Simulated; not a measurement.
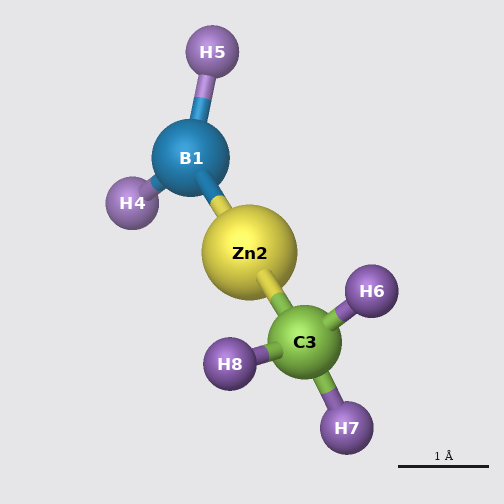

The view is orthographic, and the bar gives the scale. The computed structure is the end point of a PBE-D4/def2-SVP optimisation. No frequency run is at hand to confirm it as a minimum.

Give an XYZ file in the frame of the picture: x to the right, y up, z towards the viewer, origin at the mean of the atomic positions.

```xyz
8
CH5BZn
B   -0.72   1.16  -1.80
Zn  -0.06   0.10  -0.15
C    0.56  -0.91   1.41
H   -1.37   0.65  -2.70
H   -0.47   2.35  -1.96
H    1.31  -0.33   1.99
H    1.03  -1.87   1.11
H   -0.28  -1.15   2.10
```

Cost: the calculation behind this (8 atoms in its input) took 13 s on 2 threads of Intel Xeon Platinum 8259CL. The host was shared, and the program was a development build.
